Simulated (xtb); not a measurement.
## Frequency calculation, with input and output: C4H7Al (part 1 of 2)

The run: frequency calculation of C4H7Al, SMILES [CH3][AlH][CH]1C=C1. Method and program: GFN1-xTB (xtb 6.7.1).

The geometry was optimised with GFN1-xTB.

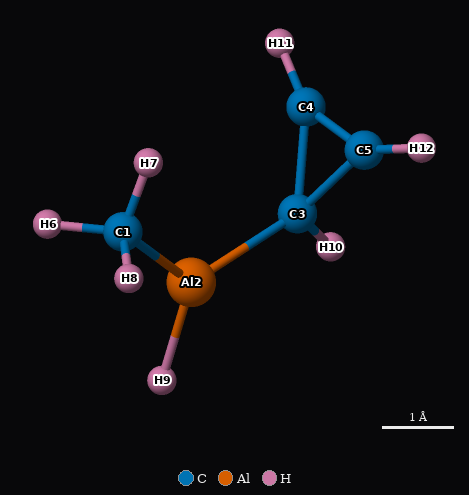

*The input geometry (ball-and-stick view, seen at a tilt; atoms are numbered from 1 in the order of the input). Sticks mark near contacts.*

**Key numbers**

```csv
quantity,value
outcome,converged
electrons treated,26
total energy,−13.369136 hartree
dispersion energy,−0.003647 hartree
basis functions,40
HOMO,−10.41 eV
LUMO,−6.59 eV
zero-point energy,0.083260 hartree
dipole moment,1.64 D
"wavenumbers, lowest and highest",43 and 3218 cm⁻¹
hardware,"1 thread of Intel Xeon @ 2.70GHz, 189 GiB of memory available, shared host"
wall time,0.66 s
peak memory,0.072 GiB
```

**Notes**

Settings chosen away from the usual ones: method = gfn1-xtb; task = frequencies; x = {"hess_scc_accuracy": 30}; geo = {"prev": "A"}. These settings are looser than, or depart from, a standard set-up, so the numbers are not reference values for this system.

**Input (mol.xyz)**
```
12

C     -1.81818400    -0.55028600     0.94036700
Al     0.13633800    -0.28017100     1.22591500
C      1.34939700     0.29047300    -0.24547500
C      1.11509300    -0.05576300    -1.71463200
C      0.90959300     1.18438600    -1.40321700
H     -2.13553900    -1.56746800     1.20626500
H     -2.13167500    -0.38396000    -0.09879300
H     -2.41831100     0.12757300     1.56217600
H      0.77540800    -0.51789100     2.66299900
H      2.41821900     0.40486600     0.00494800
H      1.14971800    -0.83405900    -2.44906300
H      0.64995300     2.18230000    -1.69149000
```

**File xtb.inp**
```
$hess
   sccacc=30
$end
```

Command:
```bash
xtb mol.xyz --uhf 0 --hess --input xtb.inp --gfn 1 > xtb.out
```

**The program's output**
```
* xtb version 6.7.1
   ID    Z sym.   atoms
    1    6 C      1, 3-5
    2   13 Al     2
    3    1 H      6-12

           -------------------------------------------------
          |                Calculation Setup                |
           -------------------------------------------------

          program call               : xtb mol.xyz --uhf 0 --hess --input xtb.inp --gfn 1
          coordinate file            : mol.xyz
          omp threads                :                     1

           -------------------------------------------------
          |                 G F N 1 - x T B                 |
           -------------------------------------------------

      * Hamiltonian:
        H0-scaling (s, p, d)           1.850000    2.250000    2.000000
        zeta-weighting                 0.000000
      * Dispersion:
        s8                             2.400000
        a1                             0.630000
        a2                             5.000000
        s9                             0.000000
      * Repulsion:
        kExp                           1.500000
        rExp                           1.000000
      * Coulomb:
        alpha                          2.000000
        third order                    atomic
        anisotropic                    false
      * Halogen bond correction:
        rad-scale                      1.300000
        damping                        0.440000

          ...................................................
          :                      SETUP                      :
          :.................................................:
          :  # basis functions                  40          :
          :  # atomic orbitals                  39          :
          :  # shells                           25          :
          :  # electrons                        26          :
          :  # halogen bonds                     0          :
          :  max. iterations                   250          :
          :  Hamiltonian                  GFN1-xTB          :
          :  restarted?                      false          :
          :  GBSA solvation                  false          :
          :  PC potential                    false          :
          :  electronic temp.          300.0000000     K    :
          :  accuracy                    1.0000000          :
          :  -> integral cutoff          0.2500000E+02      :
          :  -> integral neglect         0.1000000E-07      :
          :  -> SCF convergence          0.1000000E-05 Eh   :
          :  -> wf. convergence          0.2000000E-04 e    :
          :  Broyden damping             0.4000000          :
          :  net charge                          0          :
          :  unpaired electrons                  0          :
          ...................................................

 iter      E             dE          RMSdq      gap      omega  full diag
   1    -13.5314632 -0.135315E+02  0.844E+00    4.06       0.0  T
   2    -13.5655413 -0.340781E-01  0.508E+00    3.89       1.0  T
   3    -13.5656751 -0.133844E-03  0.489E-01    3.75       1.0  T
   4    -13.5666517 -0.976575E-03  0.985E-02    3.82       1.0  T
   5    -13.5667038 -0.521329E-04  0.228E-02    3.82       1.3  T
   6    -13.5667050 -0.121165E-05  0.588E-03    3.82       4.9  T
   7    -13.5667051 -0.756693E-07  0.764E-04    3.82      37.8  T
   8    -13.5667051 -0.145278E-08  0.209E-04    3.82     138.2  T
   9    -13.5667051 -0.139448E-09  0.523E-05    3.82     551.5  T
  10    -13.5667051 -0.171028E-10  0.123E-05    3.82    2349.3  T

   *** convergence criteria satisfied after 10 iterations ***

         #    Occupation            Energy/Eh            Energy/eV
      -------------------------------------------------------------
         1        2.0000           -0.6629065             -18.0386
       ...           ...                  ...                  ...
         7        2.0000           -0.5066450             -13.7865
         8        2.0000           -0.5026147             -13.6768
         9        2.0000           -0.4931184             -13.4184
        10        2.0000           -0.4606973             -12.5362
        11        2.0000           -0.4405203             -11.9872
        12        2.0000           -0.4218069             -11.4780
        13        2.0000           -0.3826221             -10.4117 (HOMO)
        14                         -0.2421819              -6.5901 (LUMO)
        15                         -0.2065314              -5.6200
        16                         -0.1403521              -3.8192
        17                         -0.1191172              -3.2413
        18                         -0.1161377              -3.1603
       ...                                ...                  ...
        39                          1.0459736              28.4624
      -------------------------------------------------------------
                  HL-Gap            0.1404402 Eh            3.8216 eV
             Fermi-level           -0.3124020 Eh           -8.5009 eV

 SCC (total)                   0 d,  0 h,  0 min,  0.010 sec
 SCC setup                      ...        0 min,  0.000 sec (  0.885%)
 Dispersion                     ...        0 min,  0.000 sec (  0.388%)
 classical contributions        ...        0 min,  0.000 sec (  0.165%)
 integral evaluation            ...        0 min,  0.003 sec ( 23.924%)
 iterations                     ...        0 min,  0.003 sec ( 26.841%)
 molecular gradient             ...        0 min,  0.005 sec ( 46.098%)
 printout                       ...        0 min,  0.000 sec (  1.614%)

         :::::::::::::::::::::::::::::::::::::::::::::::::::::
         ::                     SUMMARY                     ::
         :::::::::::::::::::::::::::::::::::::::::::::::::::::
         :: total energy             -13.369136402087 Eh    ::
         :: gradient norm              0.000049345304 Eh/a0 ::
         :: HOMO-LUMO gap              3.821571691672 eV    ::
         ::.................................................::
         :: SCC energy               -13.566705097653 Eh    ::
         :: -> electrostatic           0.005912026133 Eh    ::
         :: repulsion energy           0.201215709116 Eh    ::
         :: dispersion energy         -0.003647013550 Eh    ::
         :: halogen bond corr.         0.000000000000 Eh    ::
         :: add. restraining           0.000000000000 Eh    ::
         :: total charge               0.000000000000 e     ::
         :::::::::::::::::::::::::::::::::::::::::::::::::::::

           -------------------------------------------------
          |                Numerical Hessian                |
           -------------------------------------------------
step length          :   0.00500
SCC accuracy         :  30.00000
Hessian scale factor :   1.00000
frozen atoms in %    :   0.00000    0
RMS gradient         :   0.00005
estimated CPU  time      0.01 min

writing file <hessian>.

 projected vibrational frequencies (cm⁻¹)
eigval :       -0.00    -0.00    -0.00    -0.00     0.00     0.00
eigval :       43.20    55.78    87.47   159.32   265.66   343.10
eigval :      470.78   507.39   539.09   594.01   644.21   659.93
eigval :      674.08   750.53   882.36   920.52  1030.34  1141.08
eigval :     1227.52  1234.72  1438.40  1442.72  1569.26  1765.77
eigval :     2861.77  2923.12  2954.38  2955.45  3187.42  3217.56
           -------------------------------------------------
          |                Property Printout                |
           -------------------------------------------------

    * Orbital Energies and Occupations

         #    Occupation            Energy/Eh            Energy/eV
      -------------------------------------------------------------
         1        2.0000           -0.6629065             -18.0386
         2        2.0000           -0.6096601             -16.5897
         3        2.0000           -0.5934307             -16.1481
         4        2.0000           -0.5895825             -16.0434
         5        2.0000           -0.5455114             -14.8441
         6        2.0000           -0.5239796             -14.2582
         7        2.0000           -0.5066449             -13.7865
         8        2.0000           -0.5026146             -13.6768
         9        2.0000           -0.4931184             -13.4184
        10        2.0000           -0.4606973             -12.5362
        11        2.0000           -0.4405203             -11.9872
        12        2.0000           -0.4218069             -11.4780
        13        2.0000           -0.3826221             -10.4117 (HOMO)
        14                         -0.2421819              -6.5901 (LUMO)
        15                         -0.2065314              -5.6200
        16                         -0.1403521              -3.8192
        17                         -0.1191172              -3.2413
        18                         -0.1161377              -3.1603
        19                         -0.1072117              -2.9174
        20                         -0.0976430              -2.6570
        21                         -0.0904683              -2.4618
        22                         -0.0843029              -2.2940
        23                         -0.0448078              -1.2193
        24                         -0.0343411              -0.9345
       ...                                ...                  ...
        39                          1.0459736              28.4624
      -------------------------------------------------------------
                  HL-Gap            0.1404402 Eh            3.8216 eV
             Fermi-level           -0.3124020 Eh           -8.5009 eV
```
